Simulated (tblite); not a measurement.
# Geometry relaxation, with input and output: CH8N2Si

CH8N2Si, computed with GFN2-xTB geometry optimisation, gas phase (tblite 0.8.0).

It belongs to a series of runs on one base structure; here: H on N replaced by CH3.

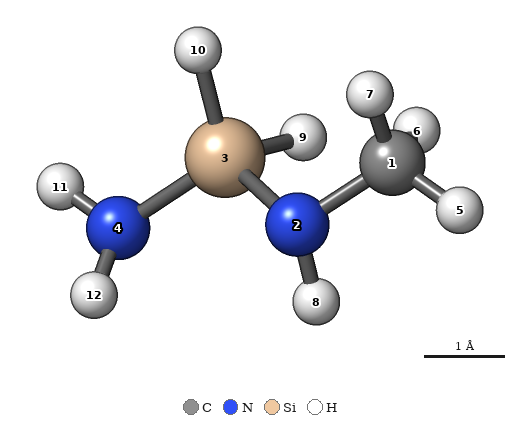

Figure 1. The starting structure (ball-and-stick view, seen at a tilt; atoms are numbered from 1 in the order of the input). Bond lengths as drawn: C–H 1.11 to 1.12 Å, C–N 1.44 Å, H–N 1.02 to 1.06 Å, H–Si 1.48 Å and N–Si 1.74 to 1.80 Å.

**Key numbers**

| quantity | value |
| --- | --- |
| outcome | converged |
| total energy | −376.1356 eV |
| hardware | 1 CPU thread, shared host |
| wall time | 1.1 s |
| peak memory | 0.18 GiB |

**Input file**
```
{"job": {"kind": "relax", "xc": "GFN2-xTB", "basis": "xTB"}, "charge": 0, "multiplicity": 1}
C     -1.832200    -0.137700     0.388400
N     -0.632300    -0.789300    -0.077900
Si     0.668500     0.457200    -0.027300
N      2.278100    -0.145200    -0.274700
H     -2.576300    -0.843200     0.832000
H     -1.512800     0.589300     1.166300
H     -2.253300     0.433300    -0.473800
H     -0.342100    -1.568300     0.579200
H      0.583600     1.074900     1.312300
H      0.257400     1.533500    -0.963200
H      2.995200     0.511900    -0.575100
H      2.367400    -1.116900    -0.618000
```

The first line tells a small driver script what to run in tblite; the rest is the geometry in Å.

Run as:
```bash
OMP_NUM_THREADS=1 python <driver script> task.json out
```

**Log**
```
step      E/eV     max force
  0    -375.52422    2.181
  1    -375.66112    0.997
  2    -375.73963    0.823
  3    -375.78297    0.642
  4    -375.81244    0.426
  5    -375.83977    0.610
  6    -375.87270    0.686
  7    -375.90265    0.508
  8    -375.92474    0.382
  9    -375.94136    0.321
 10    -375.95635    0.369
 11    -375.97302    0.468
 12    -375.98992    0.409
 13    -376.00232    0.291
 14    -376.01023    0.252
 15    -376.01892    0.278
 16    -376.02802    0.293
 17    -376.03330    0.164
 18    -376.03643    0.135
 19    -376.04023    0.206
 20    -376.04636    0.326
 21    -376.05498    0.380
 22    -376.06359    0.249
 23    -376.07041    0.264
 24    -376.07604    0.255
 25    -376.08182    0.295
 26    -376.08762    0.250
 27    -376.09090    0.138
 28    -376.09308    0.159
 29    -376.09534    0.193
 30    -376.09861    0.225
 31    -376.10163    0.160
 32    -376.10346    0.113
 33    -376.10427    0.084
 34    -376.10490    0.079
 35    -376.10590    0.080
 36    -376.10724    0.116
 37    -376.10877    0.132
 38    -376.11033    0.120
 39    -376.11189    0.101
 40    -376.11365    0.122
 41    -376.11605    0.138
 42    -376.11925    0.147
 43    -376.12246    0.144
 44    -376.12439    0.135
 45    -376.12588    0.152
 46    -376.12790    0.085
 47    -376.12919    0.087
 48    -376.12967    0.069
 49    -376.13023    0.053
 50    -376.13087    0.061
 51    -376.13116    0.045
 52    -376.13138    0.039
 53    -376.13154    0.047
 54    -376.13178    0.053
 55    -376.13208    0.048
 56    -376.13240    0.041
 57    -376.13261    0.028
 58    -376.13272    0.025
 59    -376.13281    0.025
 60    -376.13292    0.033
 61    -376.13306    0.033
 62    -376.13317    0.028
 63    -376.13325    0.018
 64    -376.13330    0.017
 65    -376.13336    0.023
 66    -376.13345    0.035
 67    -376.13361    0.052
 68    -376.13380    0.051
 69    -376.13401    0.039
 70    -376.13422    0.038
 71    -376.13445    0.056
 72    -376.13473    0.064
 73    -376.13502    0.050
 74    -376.13522    0.029
 75    -376.13534    0.027
 76    -376.13544    0.029
 77    -376.13551    0.024
 78    -376.13555    0.013
 79    -376.13557    0.010
 80    -376.13558    0.008
```

**Trajectory as extended XYZ (Å, eV, eV/Å), 9 of the 81 frames kept, from step=0 to step=80**
```
12
Properties=species:S:1:pos:R:3:forces:R:3 step=0 energy=-375.52422
C    -1.8322   -0.1377    0.3884   -0.3830   0.3540   0.3930
N    -0.6323   -0.7893   -0.0779    1.9750  -0.4060   0.8310
Si    0.6685    0.4572   -0.0273   -0.2040  -0.3260  -0.3610
N     2.2781   -0.1452   -0.2747   -0.5770  -0.6310  -0.0680
H    -2.5763   -0.8432    0.8320    0.5380   0.5250  -0.5950
H    -1.5128    0.5893    1.1663   -1.0190  -0.1500  -0.1290
H    -2.2533    0.4333   -0.4738    0.0870  -0.5430   0.7600
H    -0.3421   -1.5683    0.5792   -0.6370   0.9870  -1.0260
H     0.5836    1.0749    1.3123    0.3040  -0.0240   0.0410
H     0.2574    1.5335   -0.9632    0.0980  -0.3300   0.0000
H     2.9952    0.5119   -0.5751   -0.4230  -0.7090  -0.0060
H     2.3674   -1.1169   -0.6180    0.2390   1.2530   0.1600
12
Properties=species:S:1:pos:R:3:forces:R:3 step=10 energy=-375.95635
C    -1.8447   -0.1203    0.4255    0.1970  -0.2150  -0.1310
N    -0.5477   -0.6597    0.0439   -0.1410   0.1470   0.0050
Si    0.7038    0.5161    0.0056    0.0140   0.2520   0.1680
N     2.2515   -0.2099   -0.2230   -0.0820   0.1100   0.0300
H    -2.4973   -0.9349    0.7221   -0.1760   0.0470   0.0020
H    -1.7819    0.6149    1.2397   -0.0320  -0.1990  -0.0590
H    -2.2593    0.3859   -0.4479   -0.0930  -0.0200   0.0870
H    -0.3588   -1.5574    0.4583   -0.0010   0.0190   0.0530
H     0.7720    1.1609    1.3477    0.1490   0.0890  -0.3260
H     0.2664    1.4652   -1.0530    0.1560  -0.1470   0.2170
H     2.9347    0.4395   -0.5741    0.1280  -0.1140   0.0110
H     2.3626   -1.1011   -0.6767   -0.1190   0.0330  -0.0570
12
Properties=species:S:1:pos:R:3:forces:R:3 step=20 energy=-376.04636
C    -1.8793   -0.1674    0.4217    0.0580  -0.0170   0.0220
N    -0.5352   -0.6018    0.0984    0.0770  -0.0180   0.0210
Si    0.7274    0.5690    0.0393    0.0090   0.3050   0.1160
N     2.2346   -0.2355   -0.2059   -0.0710  -0.0910  -0.0010
H    -2.5276   -1.0134    0.6397    0.0540  -0.0640   0.0090
H    -1.8974    0.5149    1.2792   -0.0470  -0.0610  -0.0190
H    -2.3004    0.3583   -0.4351    0.0310   0.0910  -0.0230
H    -0.3296   -1.5237    0.4549    0.0300   0.1340   0.0350
H     0.9553    1.3522    1.2851   -0.0790  -0.1490  -0.2150
H     0.3313    1.4902   -1.0439   -0.0200  -0.0430   0.0480
H     2.9908    0.3465   -0.5283   -0.0360  -0.0360   0.0640
H     2.2314   -1.0902   -0.7369   -0.0050  -0.0500  -0.0570
12
Properties=species:S:1:pos:R:3:forces:R:3 step=30 energy=-376.09861
C    -1.8719   -0.2028    0.4167    0.0060  -0.0130   0.0060
N    -0.4977   -0.5300    0.1360    0.0500   0.0100  -0.0490
Si    0.7317    0.6607    0.0035    0.0710   0.1450   0.1570
N     2.1393   -0.3119   -0.2175   -0.0190   0.0110  -0.0030
H    -2.4544   -1.1156    0.5099   -0.1140  -0.0450  -0.0310
H    -1.9989    0.3811    1.3352    0.0180  -0.0080   0.0380
H    -2.2710    0.3839   -0.4095   -0.0120   0.0490  -0.0110
H    -0.2098   -1.3917    0.5715   -0.0320  -0.0320   0.0800
H     1.0303    1.4687    1.2071   -0.0260  -0.0930  -0.1050
H     0.3242    1.5811   -1.0680   -0.0180  -0.0690  -0.0490
H     3.0012    0.1786   -0.3772    0.0720  -0.0050  -0.0170
H     2.0781   -1.1029   -0.8396    0.0040   0.0510  -0.0150
12
Properties=species:S:1:pos:R:3:forces:R:3 step=40 energy=-376.11365
C    -1.8701   -0.2065    0.4132   -0.0060  -0.0040  -0.0030
N    -0.4891   -0.5285    0.1600    0.0230   0.0250   0.0150
Si    0.7351    0.6717    0.0002    0.0460  -0.0420   0.0450
N     2.1392   -0.3110   -0.2197   -0.0090  -0.0010  -0.0780
H    -2.4609   -1.1213    0.4118   -0.0990   0.0000  -0.0420
H    -2.0224    0.2991    1.3737   -0.0260   0.0190   0.0220
H    -2.2323    0.4475   -0.3776   -0.0090   0.0480   0.0060
H    -0.2190   -1.3477    0.6810    0.0990  -0.0630   0.0330
H     1.0415    1.4835    1.1906   -0.0190   0.0070  -0.0850
H     0.2995    1.5214   -1.1196    0.0160  -0.0100   0.0490
H     3.0301    0.1410   -0.3452   -0.0600   0.0520   0.0270
H     2.0495   -1.0497   -0.9001    0.0430  -0.0310   0.0130
12
Properties=species:S:1:pos:R:3:forces:R:3 step=50 energy=-376.13087
C    -1.8761   -0.2026    0.4207    0.0030   0.0170  -0.0250
N    -0.4910   -0.5547    0.2351    0.0070   0.0090  -0.0050
Si    0.7305    0.6317   -0.0035    0.0150  -0.0110  -0.0200
N     2.1514   -0.3189   -0.2470    0.0340   0.0490   0.0130
H    -2.5121   -1.0770    0.2717    0.0010  -0.0040  -0.0050
H    -2.0829    0.2099    1.4156   -0.0110  -0.0090   0.0170
H    -2.1468    0.5517   -0.3171    0.0120  -0.0120   0.0270
H    -0.2297   -1.3513    0.7984   -0.0170   0.0100  -0.0160
H     1.0463    1.5120    1.1320    0.0170  -0.0160  -0.0220
H     0.2760    1.4398   -1.1444   -0.0300   0.0030   0.0060
H     3.0193    0.1843   -0.3292   -0.0060   0.0010   0.0200
H     2.1164   -1.0254   -0.9642   -0.0260  -0.0350   0.0090
12
Properties=species:S:1:pos:R:3:forces:R:3 step=60 energy=-376.13292
C    -1.8789   -0.2018    0.4225    0.0050  -0.0010  -0.0120
N    -0.4910   -0.5471    0.2471    0.0080  -0.0070  -0.0040
Si    0.7310    0.6338   -0.0120    0.0010  -0.0120  -0.0010
N     2.1537   -0.3129   -0.2492    0.0150   0.0010   0.0080
H    -2.5109   -1.0730    0.2377    0.0010   0.0030  -0.0060
H    -2.1037    0.1792    1.4265    0.0110  -0.0090   0.0070
H    -2.1395    0.5737   -0.2959    0.0050  -0.0050   0.0180
H    -0.2320   -1.3506    0.8015   -0.0110   0.0290  -0.0120
H     1.0759    1.5199    1.1083   -0.0080   0.0150   0.0090
H     0.2473    1.4321   -1.1478    0.0000   0.0020  -0.0060
H     3.0265    0.1828   -0.3215   -0.0200  -0.0020  -0.0040
H     2.1226   -1.0368   -0.9490   -0.0060  -0.0130   0.0040
12
Properties=species:S:1:pos:R:3:forces:R:3 step=70 energy=-376.13422
C    -1.8756   -0.1998    0.4233   -0.0160  -0.0130   0.0110
N    -0.4910   -0.5480    0.2269   -0.0090  -0.0180   0.0320
Si    0.7321    0.6352   -0.0170   -0.0180  -0.0100   0.0050
N     2.1594   -0.3106   -0.2341   -0.0030   0.0200  -0.0160
H    -2.5146   -1.0624    0.2201    0.0130   0.0040  -0.0100
H    -2.0890    0.1500    1.4416    0.0110   0.0060  -0.0210
H    -2.1404    0.5966   -0.2701    0.0160  -0.0030   0.0240
H    -0.2318   -1.3512    0.7817    0.0010   0.0080  -0.0180
H     1.0625    1.5290    1.1026   -0.0040   0.0000   0.0010
H     0.2453    1.4270   -1.1552    0.0180   0.0140  -0.0240
H     3.0207    0.1978   -0.3485   -0.0110  -0.0310  -0.0040
H     2.1236   -1.0642   -0.9031    0.0010   0.0220   0.0220
12
Properties=species:S:1:pos:R:3:forces:R:3 step=80 energy=-376.13558
C    -1.8734   -0.2027    0.4299   -0.0040  -0.0010   0.0070
N    -0.4884   -0.5412    0.2273    0.0010  -0.0050   0.0000
Si    0.7286    0.6452   -0.0259    0.0020  -0.0020   0.0010
N     2.1555   -0.3048   -0.2212    0.0020  -0.0010  -0.0030
H    -2.5119   -1.0515    0.1742    0.0020   0.0000  -0.0020
H    -2.0934    0.0939    1.4626   -0.0010   0.0020   0.0060
H    -2.1285    0.6313   -0.2202   -0.0050   0.0030  -0.0030
H    -0.2221   -1.3527    0.7657   -0.0020   0.0040  -0.0060
H     1.0498    1.5532    1.0848   -0.0070   0.0030  -0.0030
H     0.2605    1.4221   -1.1836    0.0000   0.0010   0.0000
H     3.0159    0.1942   -0.3718    0.0060  -0.0040   0.0030
H     2.1085   -1.0878   -0.8538    0.0060   0.0000  -0.0010
```

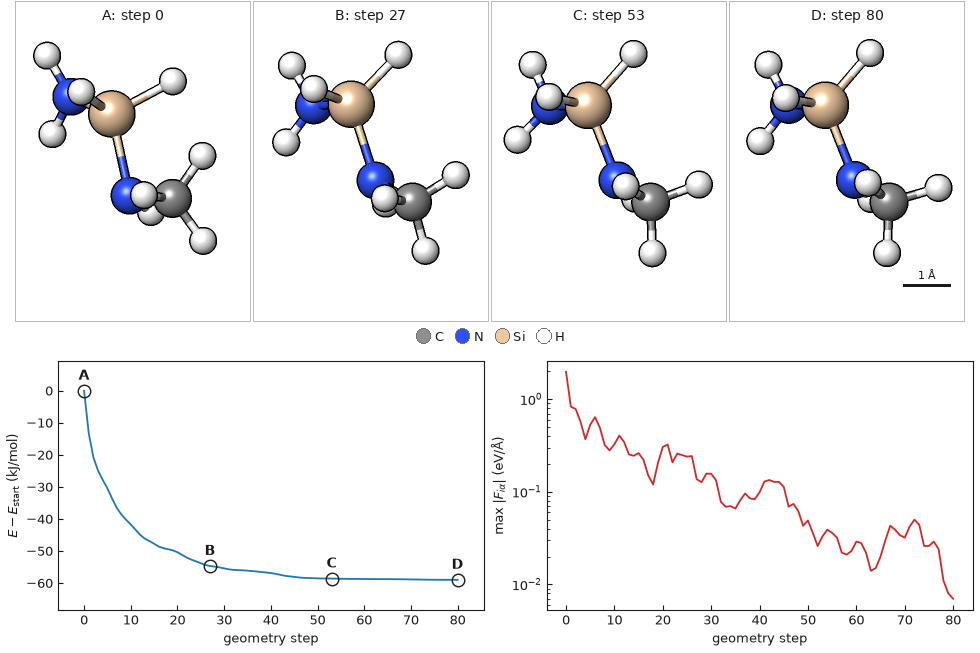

Figure 2. Frames of the relaxation (ball-and-stick view, seen at a tilt) above the curves, on which the letters mark them (steps are counted from 0).

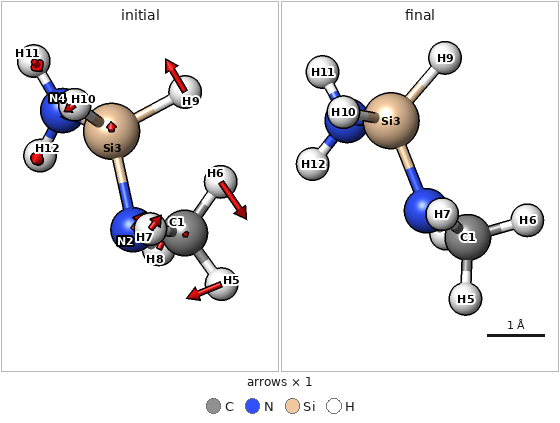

Figure 3. Before (left) and after (right) the relaxation, at one scale (ball-and-stick view, seen at a tilt). The red arrows give the displacements, at true length. The largest move after the best rigid fit is that of H6, 0.83 Å. Largest moves by element: H 0.83 Å, N 0.42 Å, Si 0.20 Å, C 0.10 Å. Among the contacts that change: N2–Si3 1.802 → 1.718 Å, N2–H8 1.060 → 1.010 Å, N4–H12 1.034 → 1.008 Å, C1–H5 1.117 → 1.092 Å. Among the angles that change: C1–N2–Si3 106.2° → 122.7°, N2–Si3–N4 115.2° → 102.8°, N2–Si3–H9 105.8° → 118.0°. Over 80 geometry steps the energy falls by 59.0 kJ/mol. Largest force component: 2 eV/Å at the start, 0.007 eV/Å at the end. (Atoms are counted from 1 in the order of the input.)

Hardware: one thread of Intel Xeon at 2.5 GHz. The machine was shared with other jobs.
